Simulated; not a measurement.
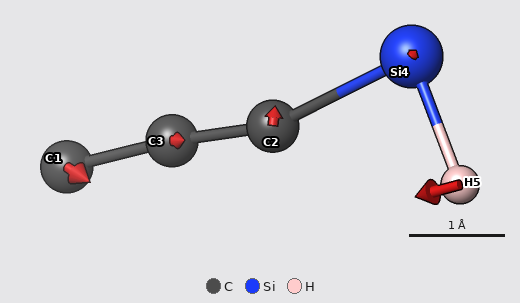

A relaxation of C3HSi (charge +1). The starting structure is drawn; red arrows show the displacements, magnified 5 times. The two geometries are superimposed by the best rigid fit.

Style: ball-and-stick. Shown from a free direction.



The calculation used RKS PBE0-D4/def2-TZVP.

Input
```yaml
crystal:
  periodic: [false, false, false]
  atoms:
    - {symbol: C, position_ang: [-1.923176, -1.732134, 0.197500]}
    - {symbol: C, position_ang: [-0.025249, 0.073320, 0.057388]}
    - {symbol: C, position_ang: [-0.978515, -0.773579, 0.161444]}
    - {symbol: Si, position_ang: [1.061893, 1.577321, 0.247731]}
    - {symbol: H, position_ang: [2.137262, 1.064409, -0.712642]}
basis:
  gaussian: {orbitals: def2-TZVP}
total_charge: 1
hamiltonian: {xc: pbe0, dispersion: d4}
relax: {f_tol: 0.005, max_steps: 200}
```

Command:
```bash
dft run in.yaml --threads 2 --pin off --events-out ev --progress --plain --max-ram 4352MiB
```

**Atoms of which element are displaced furthest, and by how much?**

Hydrogen: up to 0.12 Å, against 0.07 Å for carbon.

**What happened in the run?**

Over 6 geometry steps the energy falls by 0.044 eV. Largest force component: 1.2 eV/Å at the start, 0.0042 eV/Å at the end. The largest move after the best rigid fit is that of H5, 0.12 Å. Largest moves by element: H 0.12 Å, C 0.07 Å, Si 0.02 Å. Among the contacts that change: C2–C3 1.279 → 1.255 Å, C1–C3 1.346 → 1.326 Å, Si4–H5 1.530 → 1.513 Å. Among the angles between lasting bonds that change: C2–Si4–H5 94.3° → 90.3°, C3–C2–Si4 163.7° → 166.8°.

The PBE0-D4/def2-TZVP run behind this (5 atoms in its input) took 12 s of wall time on 2 threads of AMD EPYC 7B13. The host was shared, and the program was a development build.
